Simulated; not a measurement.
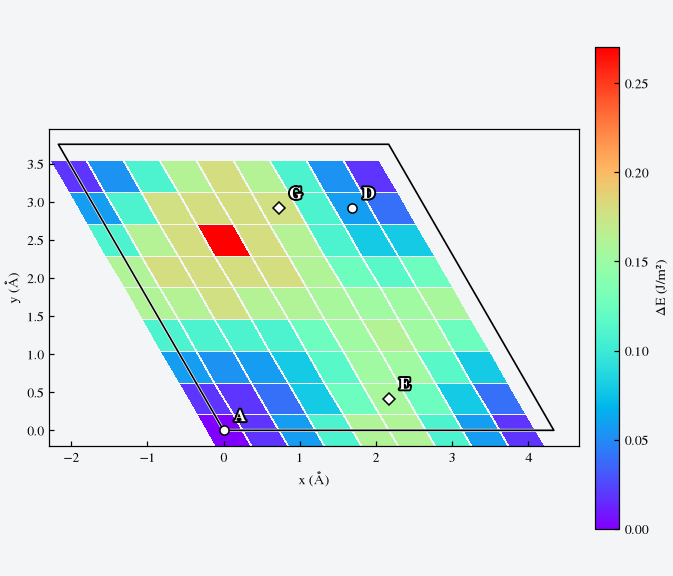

A bilayer of two InAs sheets of the honeycomb type, the upper one turned by 180 degrees about the normal (4 atoms in the cell). 
- The upper layer of a bilayer is slid over the lower one; relaxed at each slide: the heights of all atoms; the origin of the map has As4 above In1.
- Places are given modulo a cell vector. The map is drawn in real space over the plane of the slide.
- Grid: 9 × 9 points; 19 points were computed and 62 follow by symmetry.
- All energies are given in J/m² relative to the lowest grid point.
- The relaxed layer distance jumps between some neighbouring points.
- Method: DFT PBE+D3(BJ), scalar-relativistic, plane waves, PAW. Settings: cutoff 420 eV, k-mesh 6×6×1, gaussian smearing 0.05 eV, no spin polarisation.

The picture shows one coloured cell a grid point, the outline of one cell of the plane, lettered points.

Question: Is A the lowest point of the computed grid?

Answer: Yes. A, at (0/9, 0/9) of the cell vectors, has the lowest energy of the grid.

Question: Rank the lettered points by energy, lowest first.

Answer: A (0.000 J/m²), D (0.058 J/m²), E (0.157 J/m²), G (0.178 J/m²).

PAW datasets: the set soft_1.

Timing: the run behind this (4 atoms in its input) took 50 min of wall time on one thread of Arm Neoverse N1. Command: `dft run input.yaml --threads 1 --pin off --max-ram 3072MiB --backend cpu --events-out ev --progress --plain --runs-dir out`. The host was shared with other jobs. The program was a development build.
